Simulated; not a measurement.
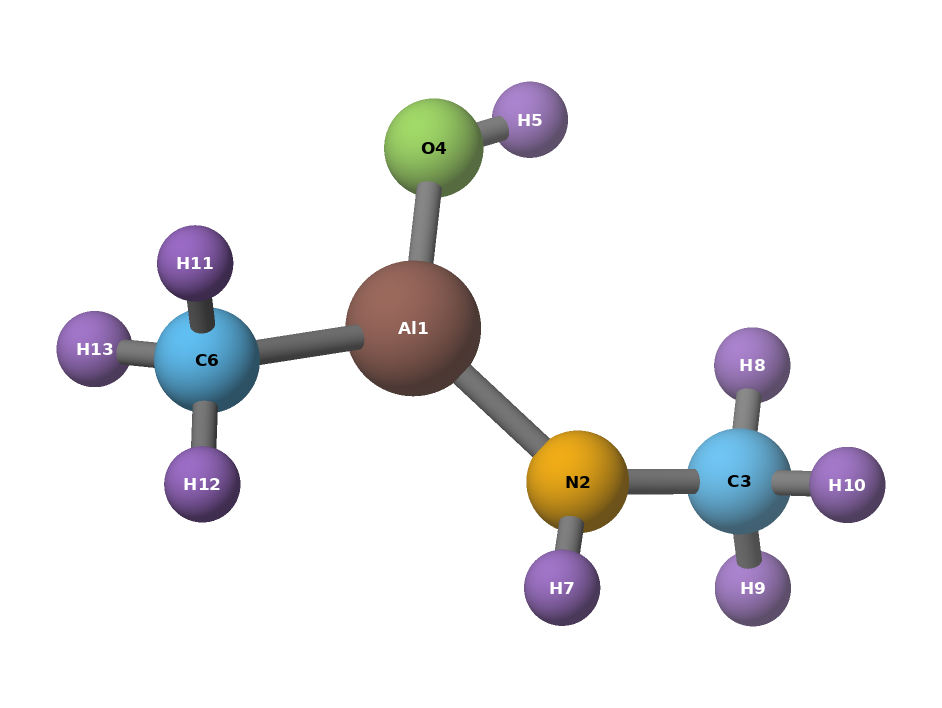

The computed structure is the end point of a PBE0-D4/def2-TZVP optimisation.

List the bonds and their lengths.

```tsv
bond	length (Å)
Al1–N2	1.773
Al1–O4	1.701
Al1–C6	1.941
N2–C3	1.445
N2–H7	1.009
C3–H8	1.093
C3–H9	1.097
C3–H10	1.097
O4–H5	0.954
C6–H11	1.094
C6–H12	1.093
C6–H13	1.094
```

Timing: the PBE0-D4/def2-TZVP run behind this (13 atoms in its input) took 83 s (wall time) on 8 threads of virtual AMD Turin. The host was shared, and the program was a development build.
